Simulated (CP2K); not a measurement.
# Chloroallene: bond lengths and angles

Chloroallene (C₃H₃Cl), its geometry optimised with PBE in CP2K. Hydrogen atoms carry no label.

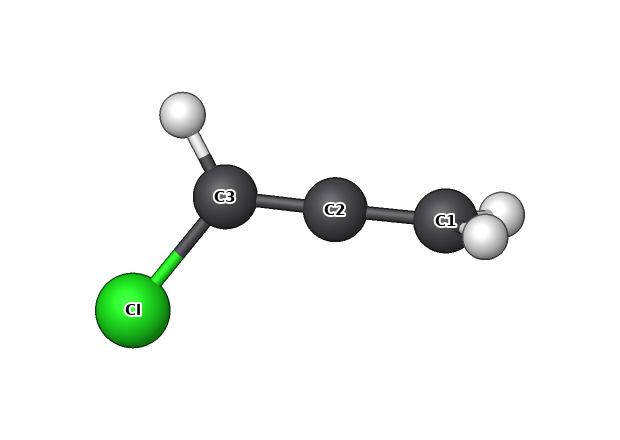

All atoms other than hydrogen lie in one plane, to within 0.01 Å. Among the bonds without hydrogen the shortest is a C–C bond with 1.308 Å, the longest a C–Cl bond with 1.751 Å.

| bond | length (Å) |
| --- | --- |
| C1–C2 | 1.309 |
| C2–C3 | 1.308 |
| C3–Cl | 1.751 |

```
   angle  degrees
C1–C2–C3    179.1
C2–C3–Cl    122.8
```

Run time: 2 min on 2 threads of Arm Neoverse V2, shared host (CP2K, relaxation, PBE, C3H3Cl, 7 atoms, basis TZV2P-MOLOPT).
